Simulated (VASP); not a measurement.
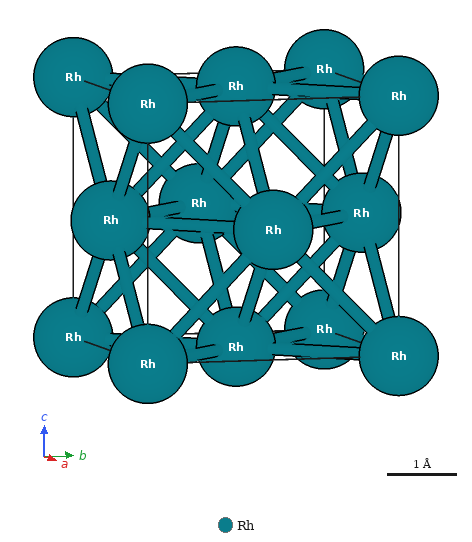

Figure 1. The structure (ball-and-stick view of the cell 4 times as large as that of the calculation, set on its symmetry axes, seen slightly off an axis). Near neighbours in the crystal (not all of them lie inside the picture): Rh has 12 Rh at 2.71 Å.

## Rh: potential calculation

- system: Rh (1 atom in the cell)
- method: Kohn-Sham DFT of a periodic cell, PBE, VASP PAW PBE potentials, recommended, no spin polarisation (VASP 6.6.1)

The structure was built on a prototype by a generator; it need not be a known phase.

**INCAR**
```
PREC = Accurate
ENCUT = 520
EDIFF = 1E-7
ISMEAR = 1
SIGMA = 0.1
LREAL = False
LASPH = True
NELM = 80
ALGO = Normal
ISIF = 2
LWAVE = False
LCHARG = True
GGA = PE
LVHAR = True
```

**KPOINTS**
```
Automatic mesh
0
Gamma
  18 18 18
```

**POSCAR**
```
Rh                                      
1.0
    0.0000000000      1.9145861653      1.9145861653
    1.9145861653     -0.0000000000      1.9145861653
    1.9145861653      1.9145861653      0.0000000000
  Rh            
     1
Direct
     0.0000000000000000    0.0000000000000000    0.0000000000000000
```

Run on 1 thread of Intel Xeon (Granite Rapids), 64 GiB of memory available, shared host.

Launch command:
```bash
cat potpaw_PBE.64/Rh_pv/POTCAR > POTCAR
mpirun -np 1 vasp_std > vasp.out
```

**OSZICAR**
```
N       E                     dE             d eps       ncg     rms          rms(c)
DAV:   1     0.116447851868E+03    0.11645E+03   -0.93891E+03  4304   0.145E+03
DAV:   2    -0.623978807729E+01   -0.12269E+03   -0.11764E+03  4431   0.390E+02
DAV:   3    -0.775386050703E+01   -0.15141E+01   -0.15075E+01  4974   0.494E+01
DAV:   4    -0.776292116275E+01   -0.90607E-02   -0.90599E-02  4697   0.396E+00
DAV:   5    -0.776306457114E+01   -0.14341E-03   -0.14341E-03  4919   0.468E-01    0.962E+00
DAV:   6    -0.727640493925E+01    0.48666E+00   -0.11527E+00  4482   0.160E+01    0.326E+00
DAV:   7    -0.726144915307E+01    0.14956E-01   -0.19737E-02  4815   0.181E+00    0.159E+00
DAV:   8    -0.725819848189E+01    0.32507E-02   -0.31710E-03  4482   0.902E-01    0.189E-01
DAV:   9    -0.725807901500E+01    0.11947E-03   -0.76602E-05  4908   0.145E-01    0.118E-02
DAV:  10    -0.725808009651E+01   -0.10815E-05   -0.35013E-06  4683   0.285E-02    0.196E-03
DAV:  11    -0.725808024375E+01   -0.14724E-06   -0.24815E-07  4748   0.744E-03    0.707E-04
DAV:  12    -0.725808025351E+01   -0.97616E-08   -0.58949E-09  2451   0.127E-03
   1 F= -.72580803E+01 E0= -.72580228E+01  d E =-.172472E-03
```

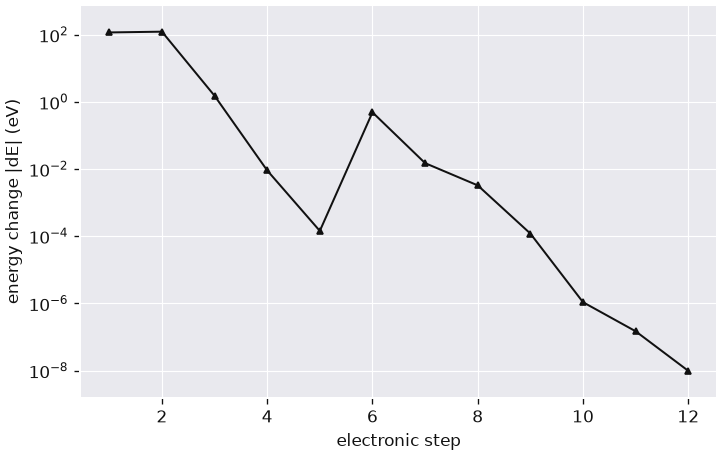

Figure 2. Convergence of the self-consistent field: energy change |dE| against the electronic step. It takes 12 electronic steps. The density is held fixed in the first few steps, and dE rises again when its update begins.

**Parts of OUTCAR**
```
PREC = Accurate
   ENCUT = 520
   EDIFF = 1E-7
   ISMEAR = 1
   LREAL = False
   LASPH = True
   NELM = 80
   ISIF = 2
   GGA = PE

 ion  position               nearest neighbor table
   1  0.000  0.000  0.000-

  LATTYP: Found a face centered cubic cell.
 ALAT       =     3.8291723306

  Lattice vectors:

 A1 = (   0.0000000000,   1.9145861653,   1.9145861653)
 A2 = (   1.9145861653,   0.0000000000,   1.9145861653)
 A3 = (   1.9145861653,   1.9145861653,   0.0000000000)

Analysis of symmetry for initial positions (statically):
=====================================================================
 Subroutine PRICEL returns:
 Original cell was already a primitive cell.

 Routine SETGRP: Setting up the symmetry group for a
 face centered cubic supercell.

 Subroutine GETGRP returns: Found 48 space group operations
 (whereof 48 operations were pure point group operations)
 out of a pool of 48 trial point group operations.

The static configuration has the point symmetry O_h .

Analysis of symmetry for dynamics (positions and initial velocities):
=====================================================================
 Subroutine PRICEL returns:
 Original cell was already a primitive cell.

 Routine SETGRP: Setting up the symmetry group for a
 face centered cubic supercell.

 Subroutine GETGRP returns: Found 48 space group operations
 (whereof 48 operations were pure point group operations)
 out of a pool of 48 trial point group operations.

The dynamic configuration has the point symmetry O_h .

 Subroutine INISYM returns: Found 48 space group operations
 (whereof 48 operations are pure point group operations),
 and found     1 'primitive' translations

----------------------------------------------------------------------------------------

                                     Primitive cell

  volume of cell :      14.0364

  direct lattice vectors                    reciprocal lattice vectors
     0.000000000  1.914586165  1.914586165    -0.261153041  0.261153041  0.261153041
     1.914586165  0.000000000  1.914586165     0.261153041 -0.261153041  0.261153041
     1.914586165  1.914586165  0.000000000     0.261153041  0.261153041 -0.261153041

  length of vectors
     2.707633721  2.707633721  2.707633721     0.452330336  0.452330336  0.452330336

  position of ions in fractional coordinates (direct lattice)
     0.000000000  0.000000000  0.000000000

  ion indices of the primitive-cell ions
   primitive index   ion index
                 1           1

----------------------------------------------------------------------------------------

 KPOINTS: Automatic mesh

Automatic generation of k-mesh.
 Grid dimensions read from file:
 generate k-points for:   18   18   18

 Generating k-lattice:

  Cartesian coordinates                     Fractional coordinates (reciprocal lattice)
    -0.014508502  0.014508502  0.014508502     0.055555556  0.000000000  0.000000000
     0.014508502 -0.014508502  0.014508502     0.000000000  0.055555556  0.000000000
     0.014508502  0.014508502 -0.014508502     0.000000000  0.000000000  0.055555556

  Length of vectors
     0.025129463  0.025129463  0.025129463

  Shift w.r.t. Gamma in fractional coordinates (k-lattice)
     0.000000000  0.000000000  0.000000000

 Subroutine IBZKPT returns following result:
 ===========================================

 Found    195 irreducible k-points:

 Following reciprocal coordinates:
            Coordinates               Weight
  0.000000  0.000000  0.000000      1.000000
  0.055556  0.000000  0.000000      8.000000
  0.111111  0.000000  0.000000      8.000000
  0.166667  0.000000  0.000000      8.000000
  0.222222  0.000000  0.000000      8.000000
  0.277778  0.000000  0.000000      8.000000
  0.333333  0.000000  0.000000      8.000000
  0.388889  0.000000  0.000000      8.000000
  0.444444  0.000000  0.000000      8.000000
  0.500000  0.000000  0.000000      4.000000
  0.055556  0.055556  0.000000      6.000000
  0.111111  0.055556  0.000000     24.000000
  0.166667  0.055556  0.000000     24.000000
  0.222222  0.055556  0.000000     24.000000
  0.277778  0.055556  0.000000     24.000000
  0.333333  0.055556  0.000000     24.000000
  0.388889  0.055556  0.000000     24.000000
  0.444444  0.055556  0.000000     24.000000
  0.500000  0.055556  0.000000     24.000000
 -0.444444  0.055556  0.000000     24.000000
 -0.388889  0.055556  0.000000     24.000000
 -0.333333  0.055556  0.000000     24.000000
 -0.277778  0.055556  0.000000     24.000000
 -0.222222  0.055556  0.000000     24.000000
 [... further k-points ...]
   k-points           NKPTS =    195   k-points in BZ     NKDIM =    195   number of bands    NBANDS=     11
   number of dos      NEDOS =    301   number of ions     NIONS =      1
   total plane-waves  NPLWV =   8000
   dimension x,y,z NGX =    20 NGY =   20 NGZ =   20
   dimension x,y,z NGXF=    40 NGYF=   40 NGZF=   40
   ions per type =               1
   NGX,Y,Z   is equivalent  to a cutoff of  12.28, 12.28, 12.28 a.u.
   NGXF,Y,Z  is equivalent  to a cutoff of  24.56, 24.56, 24.56 a.u.
 SYSTEM =  unknown system
   PREC   = accura    normal or accurate (medium, high low for compatibility)
   ISTART =      0    job   : 0-new  1-cont  2-samecut
   ICHARG =      2    charge: 1-file 2-atom 10-const
   ISPIN  =      1    spin polarized calculation?
   LNONCOLLINEAR =      F non collinear calculations
   LSORBIT =      F    spin-orbit coupling
   LASPH  =      T    aspherical Exc in radial PAW
   ENCUT  =  520.0 eV  38.22 Ry    6.18 a.u.   5.03  5.03  5.03*2*pi/ulx,y,z
   NELM   =     80;   NELMIN=  2; NELMDL= -5     # of ELM steps
   EDIFF  = 0.1E-06   stopping-criterion for ELM
   LREAL  =      F    real-space projection
   EDIFFG = 0.1E-05   stopping-criterion for IOM
   NSW    =      0    number of steps for IOM
   IBRION =     -1    ionic relax: 0-MD 1-quasi-New 2-CG
   NFREE  =      0    steps in history (QN), initial steepest desc. (CG)
   ISIF   =      2    stress and relaxation
   ISYM   =      2    0-nonsym 1-usesym 2-fastsym
   POTIM  = 0.5000    time-step for ionic-motion
   TEBEG  =    0.0;   TEEND  =   0.0 temperature during run
   PSTRESS=    0.0 pullay stress
   NELECT =      15.0000    total number of electrons
   NUPDOWN=      -1.0000    fix difference up-down
   EMIN   =  10.00;   EMAX   =-10.00  energy-range for DOS
   EFERMI =   0.00;   METHOD = LEGACY
   ISMEAR =     1;   SIGMA  =   0.10  broadening in eV -4-tet -1-fermi 0-gaus
   EFERMI_NEDOS =   21; number of points for ismear=-14 and -15
   IALGO  =     38    algorithm
   IMIX   =      4    mixing-type and parameters
     AMIX     =   0.40;   BMIX     =  1.00
     AMIX_MAG =   1.60;   BMIX_MAG =  1.00
  volume/ion in A,a.u.               =      14.04        94.72
  Fermi-wavevector in a.u.,A,eV,Ry     =   1.673736  3.162903 38.115263  2.801393
  Thomas-Fermi vector in A             =   2.758655
   LORBIT       =      0    0 simple, 1 ext, 2 COOP (PROOUT), +10 PAW based schemes
   GGA     = PE    functional components
   LHFCALC =     F    Hartree Fock is set to
   AEXX    =    0.0000 exact exchange contribution
   IVDW    =     0    specifies the selected vdW correction
   LEPSILON=     F    determine dielectric tensor
   LRPA    =     F    only Hartree local field effects (RPA)
 non-spin polarized calculation
 Methfessel and Paxton  Order N= 1 SIGMA  =   0.10
  energy-cutoff  :      520.00
  volume of cell :       14.04
 maximum number of plane-waves:       388
   NGX =  9   NGY =  9   NGZ =  9

 number of electron      15.0000003 magnetization

 Free energy of the ion-electron system (eV)
  ---------------------------------------------------
  ext. energy  EPLUGINS =         0.00000000
  ---------------------------------------------------
  free energy    TOTEN  =        -7.25808025 eV

  energy without entropy =       -7.25790778  energy(sigma->0) =       -7.25802276

 E-fermi :  11.5333     XC(G=0): -13.8994     alpha+bet :-18.4008

 val. band max:       11.5285008194   @ k =   0.5000   0.3889   0.0556
 cond. band min:      11.5366782533   @ k =  -0.4444   0.3333   0.1667
 fundamental gap:      0.0081774339
 Fermi energy:        11.5332920280

 k-point     1 :       0.0000    0.0000    0.0000
  band No.  band energies     occupation
      1     -34.8236      2.00000
      2     -34.8236      2.00000
      3     -34.8236      2.00000
      4       3.7208      2.00000
      5       8.5433      2.00000
      6       8.5433      2.00000
      7       8.5433      2.00000
      8      10.5605      2.00000
      9      10.5605      2.00000
     10      27.5369      0.00000
     11      32.1066      0.00000

 k-point     2 :       0.0556    0.0000    0.0000
  band No.  band energies     occupation
      1     -34.8448      2.00000
      2     -34.8264      2.00000
      3     -34.8264      2.00000
      4       3.8430      2.00000
      5       8.4898      2.00000
      6       8.5908      2.00000
      7       8.5908      2.00000
      8      10.5341      2.00000
      9      10.5341      2.00000
     10      27.7107      0.00000
     11      32.1651      0.00000

 k-point     3 :       0.1111    0.0000    0.0000
  band No.  band energies     occupation
      1     -34.9056      2.00000
      2     -34.8347      2.00000
      3     -34.8347      2.00000
      4       4.1943      2.00000
      5       8.3558      2.00000
      6       8.7148      2.00000
      7       8.7148      2.00000
      8      10.4774      2.00000
      9      10.4774      2.00000
     10      28.1714      0.00000
     11      30.7253      0.00000

 k-point     4 :       0.1667    0.0000    0.0000
  band No.  band energies     occupation
      1     -34.9981      2.00000
      2     -34.8474      2.00000
      3     -34.8474      2.00000
      4       4.7170      2.00000
      5       8.2250      2.00000
      6       8.8536      2.00000
      7       8.8536      2.00000
      8      10.4616      2.00000
      9      10.4616      2.00000
     10      28.6390      0.00000
     11      29.1864      0.00000

 k-point     5 :       0.2222    0.0000    0.0000
  band No.  band energies     occupation
      1     -35.1104      2.00000
      2     -34.8629      2.00000
      3     -34.8629      2.00000
      4       5.2737      2.00000
      5       8.2611      2.00000
      6       8.9119      2.00000
      7       8.9119      2.00000
      8      10.5884      2.00000
      9      10.5884      2.00000
     10      27.3400      0.00000
     11      29.0978      0.00000

 [... the levels of 18 k-points are left out ...]

 k-point    24 :      -0.2222    0.0556    0.0000
  band No.  band energies     occupation
      1     -35.1521      2.00000
      2     -34.8908      2.00000
      3     -34.8613      2.00000
      4       5.5304      2.00000
      5       8.2100      2.00000
      6       8.9232      2.00000
      7       8.9742      2.00000
      8      10.3785      2.00000
      9      11.0362      2.00000
     10      26.8404      0.00000
     11      29.1495      0.00000

 [... further k-points ...]

------------------------ aborting loop because EDIFF is reached ----------------------------------------

  FORCE on cell =-STRESS in cart. coord.  units (eV):
  Direction    XX          YY          ZZ          XY          YZ          ZX
  --------------------------------------------------------------------------------------
  -------------------------------------------------------------------------------------
  Total        0.0106823      0.0106823      0.0106823      0.0000000      0.0000000      0.0000000
  in kB        1.2193236      1.2193236      1.2193236      0.0000000      0.0000000      0.0000000
  external PRESSURE =       1.2193236 kB  Pullay stress =       0.0000000 kB

 VOLUME and BASIS-vectors are now :
 -----------------------------------------------------------------------------
  energy-cutoff  :      520.00
  volume of cell :       14.04
      direct lattice vectors                 reciprocal lattice vectors
     0.000000000  1.914586165  1.914586165    -0.261153041  0.261153041  0.261153041
     1.914586165  0.000000000  1.914586165     0.261153041 -0.261153041  0.261153041
     1.914586165  1.914586165  0.000000000     0.261153041  0.261153041 -0.261153041

 POSITION                                       TOTAL-FORCE (eV/Angst)
 -----------------------------------------------------------------------------------
      0.00000      0.00000      0.00000         0.000000      0.000000      0.000000
 -----------------------------------------------------------------------------------
    total drift:                                0.000000      0.000000      0.000000

  FREE ENERGIE OF THE ION-ELECTRON SYSTEM (eV)
  ---------------------------------------------------
  free  energy   TOTEN  =        -7.2580802535 eV

  energy  without entropy=       -7.2579077812  energy(sigma->0) =       -7.25802276
```

**CONTCAR**
```
Rh
   1.00000000000000
     0.0000000000000000    1.9145861653000000    1.9145861653000000
     1.9145861653000000    0.0000000000000000    1.9145861653000000
     1.9145861653000000    1.9145861653000000    0.0000000000000000
  Rh
     1
Direct
     0.0000000000000000    0.0000000000000000    0.0000000000000000

  0.00000000E+00  0.00000000E+00  0.00000000E+00
```

**Summary**

```tsv
quantity	value
outcome	converged
space group (tolerance 0.01 Å)	Fm-3m (225)
electrons treated	15
free energy	−7.2581 eV
Fermi energy of the self-consistent step	11.533 eV
gap on the k-point mesh	none (metallic)
pressure	0.12 GPa
largest force (length of the vector)	under 0.001 eV/Å
wall time	9.3 s
peak memory	0.15 GiB
```
